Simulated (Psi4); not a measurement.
## SiNH3ClO (charge +1): energy and gradient calculation

- system: SiNH3ClO, charge +1
- method: SVWN5/def2-SVP, RKS (Psi4 1.11)

The run did not end well. The geometry is that of the parent species in another charge or spin state. The geometry comes from this level: PBE0-D4/def2-TZVP.

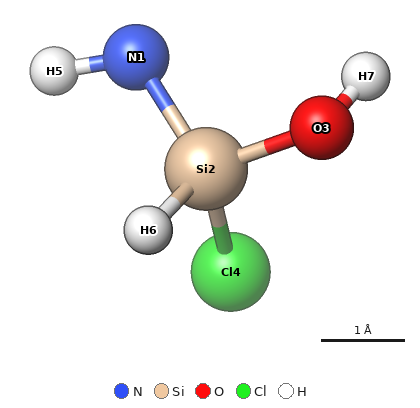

**Figure 1.** The structure (ball-and-stick view, seen at a tilt; atoms are numbered from 1 in the order of the input).

## Input file (input.in)
```
memory 2.2 GB

molecule geom {
  1 1
  N     -0.309900     1.111500    -0.879100
  Si    -0.073900    -0.114300     0.330400
  O      1.465600    -0.630300     0.304800
  Cl    -1.390000    -1.593900    -0.221000
  H     -1.151500     1.677300    -0.756300
  H     -0.348600     0.280200     1.724700
  H      1.869600    -0.798400    -0.549200
  symmetry c1
}

set {
  basis def2-SVP
  puream true
  e_convergence 1e-09
  d_convergence 1e-08
  scf_type pk
  dft_radial_points 99
  dft_spherical_points 590
}

E, wfn = gradient("scf", dft_functional={"name": "SVWN5", "x_functionals": {"LDA_X": {}}, "c_functionals": {"LDA_C_VWN": {}}}, return_wfn=True)
oeprop(wfn, "MAYER_INDICES", "DIPOLE", "WIBERG_LOWDIN_INDICES")
```

Launched with:
```bash
psi4 -i input.in -o input.out -n 1
```

## Output
```
Psi4 1.11 release

gradient() will perform analytic gradient computation.

   => Loading Basis Set <=

    Name: DEF2-SVP
    Role: ORBITAL
    Keyword: BASIS

         ---------------------------------------------------------
                                   SCF
                              RKS Reference
                        1 Threads,   2098 MiB Core
         ---------------------------------------------------------

  ==> Geometry <==

    Molecular point group: c1
    Full point group: C1

    Geometry (in Angstrom), charge = 1, multiplicity = 1:

       Center              X                  Y                   Z               Mass
    ------------   -----------------  -----------------  -----------------  -----------------
         N            0.015202749251     1.656306991703    -0.821820954826    14.003074004430
         SI           0.251202749251     0.430506991703     0.387679045174    27.976926534650
         O            1.790702749251    -0.085493008297     0.362079045174    15.994914619570
         CL          -1.064897250749    -1.049093008297    -0.163720954826    34.968852682000
         H           -0.826397250749     2.222106991703    -0.699020954826     1.007825032230
         H           -0.023497250749     0.825006991703     1.781979045174     1.007825032230
         H            2.194702749251    -0.253593008297    -0.491920954826     1.007825032230

  Running in c1 symmetry.

  Rotational constants: A =      0.22420  B =      0.11744  C =      0.08649 [cm^-1]
  Rotational constants: A =   6721.29509  B =   3520.77839  C =   2592.89769 [MHz]
  Nuclear repulsion =  216.933065285409384

  Charge       = 1
  Multiplicity = 1
  Electrons    = 48
  Nalpha       = 24
  Nbeta        = 24

  ==> Algorithm <==

  SCF Algorithm Type is PK.
  DIIS enabled.
  MOM disabled.
  Fractional occupation disabled.
  Guess Type is SAD.
  Energy threshold   = 1.00e-09
  Density threshold  = 1.00e-08
  Integral threshold = 1.00e-12

  ==> Primary Basis <==

  Basis Set: DEF2-SVP
    Blend: DEF2-SVP
    Number of shells: 37
    Number of basis functions: 79
    Number of Cartesian functions: 83
    Spherical Harmonics?: true
    Max angular momentum: 2

  ==> DFT Potential <==

   => LibXC <=

    Version 7.1.2

   => Composite Functional: SVWN5 <=

    Slater exchange
    Vosko, Wilk & Nusair (VWN5)

    Deriv               =              1
    GGA                 =          FALSE
    Meta                =          FALSE

    Exchange Hybrid     =          FALSE
    MP2 Hybrid          =          FALSE

   => Exchange Functionals <=

    1.0000         XC_LDA_X

   => Correlation Functionals <=

    1.0000     XC_LDA_C_VWN

   => LibXC Density Thresholds  <==

    XC_LDA_C_VWN:  1.00E-15
    XC_LDA_X:  1.00E-15

   => Molecular Quadrature <=

    Radial Scheme          =       TREUTLER
    Pruning Scheme         =           NONE
    Nuclear Scheme         =       TREUTLER

    Blocking Scheme        =         OCTREE
    BS radius alpha        =              1
    Pruning alpha          =              1
    Radial Points          =             99
    Spherical Points       =            590
    Total Points           =         387184
    Total Blocks           =           2834
    Max Points             =            256
    Max Functions          =             77
    Weights Tolerance      =       1.00E-15

  ==> Integral Setup <==

  Using in-core PK algorithm.
   Calculation information:
      Number of atoms:                   7
      Number of AO shells:              37
      Number of primitives:             75
      Number of atomic orbitals:        83
      Number of basis functions:        79

      Integral cutoff                 1.00e-12
      Number of threads:                 1

  Performing in-core PK
  Using 9988760 doubles for integral storage.
  We computed 225366 shell quartets total.
  Whereas there are 247456 unique shell quartets.

  ==> DiskJK: Disk-Based J/K Matrices <==

    J tasked:                  Yes
    K tasked:                   No
    wK tasked:                  No
    Memory [MiB]:             1399
    Schwarz Cutoff:          1E-12

  Cached 100.0% of DFT collocation blocks in 0.170 [GiB].

  Minimum eigenvalue in the overlap matrix is 1.4076620546E-02.
  Reciprocal condition number of the overlap matrix is 3.3062961776E-03.
    Using symmetric orthogonalization.

  ==> Pre-Iterations <==

  SCF Guess: Superposition of Atomic Densities via on-the-fly atomic UHF (no occupation information).

   -------------------------
    Irrep   Nso     Nmo
   -------------------------
     A         79      79
   -------------------------
    Total      79      79
   -------------------------

  ==> Iterations <==

                        Total Energy        Delta E     RMS |[F,P]|

   @RKS iter SAD:  -877.22501242724297   -8.77225e+02   0.00000e+00
   @RKS iter   1:  -876.07712628151978    1.14789e+00   1.61251e-02 ADIIS/DIIS
   @RKS iter   2:  -866.00456397261098    1.00726e+01   4.98157e-02 ADIIS/DIIS
   @RKS iter   3:  -876.26204947313875   -1.02575e+01   1.46283e-02 ADIIS/DIIS
   @RKS iter   4:  -875.49540418526419    7.66645e-01   1.85443e-02 ADIIS/DIIS
   @RKS iter   5:  -876.98019902613851   -1.48479e+00   5.69701e-03 ADIIS/DIIS
   @RKS iter   6:  -876.67467761377304    3.05521e-01   9.27430e-03 ADIIS/DIIS
   @RKS iter   7:  -877.12635972365456   -4.51682e-01   1.69323e-03 ADIIS/DIIS
   @RKS iter   8:  -877.06285710455745    6.35026e-02   3.67371e-03 ADIIS/DIIS
   @RKS iter   9:  -877.12463905448806   -6.17819e-02   2.09057e-03 ADIIS/DIIS
[... 81 lines of further cycles ...]
   @RKS iter  91:  -877.05560498747184    8.22343e-02   2.70848e-03 ADIIS/DIIS
   @RKS iter  92:  -877.13692890519746   -8.13239e-02   8.13345e-04 ADIIS/DIIS
   @RKS iter  93:  -877.14088643719322   -3.95753e-03   5.28666e-04 ADIIS/DIIS
   @RKS iter  94:  -877.13788517327043    3.00126e-03   6.96490e-04 ADIIS/DIIS
   @RKS iter  95:  -877.14039792390383   -2.51275e-03   5.12233e-04 ADIIS/DIIS
   @RKS iter  96:  -877.05047328382511    8.99246e-02   2.71123e-03 ADIIS/DIIS
   @RKS iter  97:  -877.14219622884139   -9.17229e-02   2.66839e-04 ADIIS/DIIS
   @RKS iter  98:  -877.07252782872672    6.96684e-02   2.20724e-03 ADIIS/DIIS
   @RKS iter  99:  -877.13873099802845   -6.62032e-02   6.62164e-04 ADIIS/DIIS
   @RKS iter 100:  -877.13817387007532    5.57128e-04   7.29845e-04 ADIIS/DIIS

PsiException: Could not converge SCF iterations in 100 iterations.

  Failed to converge.

psi4.driver.p4util.exceptions.SCFConvergenceError: Could not converge SCF iterations in 100 iterations.

Printing out the relevant lines from the Psithon --> Python processed input file:
    core.set_global_option("E_CONVERGENCE", 1e-09)
    core.set_global_option("D_CONVERGENCE", 1e-08)
    core.set_global_option("SCF_TYPE", "pk")
    core.set_global_option("DFT_RADIAL_POINTS", 99)
    core.set_global_option("DFT_SPHERICAL_POINTS", 590)
--> E, wfn = gradient("scf", dft_functional={"name": "SVWN5", "x_functionals": {"LDA_X": {}}, "c_functionals": {"LDA_C_VWN": {}}}, return_wfn=True)
    oeprop(wfn, "MAYER_INDICES", "DIPOLE", "WIBERG_LOWDIN_INDICES")

!-------------------------------------------------------!
!                                                       !
!  Could not converge SCF iterations in 100 iterations. !
!                                                       !
!-------------------------------------------------------!

    Psi4 run time: 0:00:28.70
```

## Outcome

```json
{"quantity": "outcome", "value": "not converged"}
{"quantity": "hardware", "value": "1 thread of AMD EPYC (Zen 5), 16 GiB of memory available, shared host"}
{"quantity": "wall time", "value": "29 s"}
{"quantity": "peak memory", "value": "0.48 GiB"}
```

## What went wrong

The run did not converge: “Could not converge SCF iterations in 100 iterations.” Its last values are not results.
